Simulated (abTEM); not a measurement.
# KBr along [110]: contrast against defocus

KBr in the cubic space group Fm3̄m, a = 6.694 Å. Simulated picture (abTEM, multislice) for a parallel beam of 200 keV electrons through 19 Å of crystal, with a spherical aberration of 10 µm and a 35 mrad aperture. Underfocus counts as positive. On the right, the intensity at the marked columns in five pictures at separate settings of the focus.

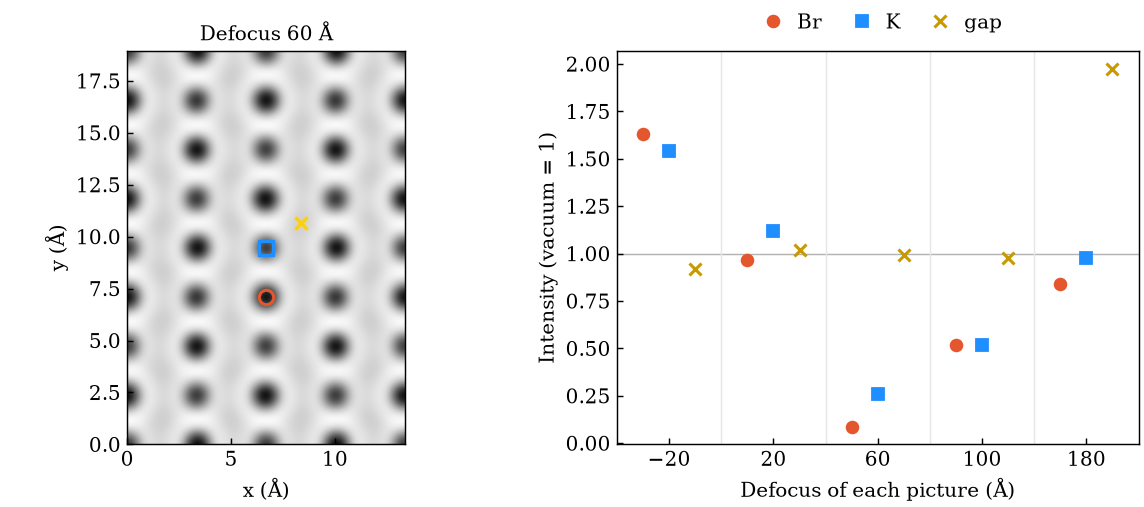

The Br column is dark at a defocus of 60 Å (0.09 of the vacuum level) and bright at −20 Å (1.63). Whether atoms look dark or bright is a matter of focus, which is why such pictures are read beside a simulation. In the picture shown, the darkest of these places is the Br column (0.09) and the brightest the gap (0.99).

Measured cost: 8.9 s on 1 thread of Arm Neoverse N1, shared host (abTEM, HRTEM image, KBr).
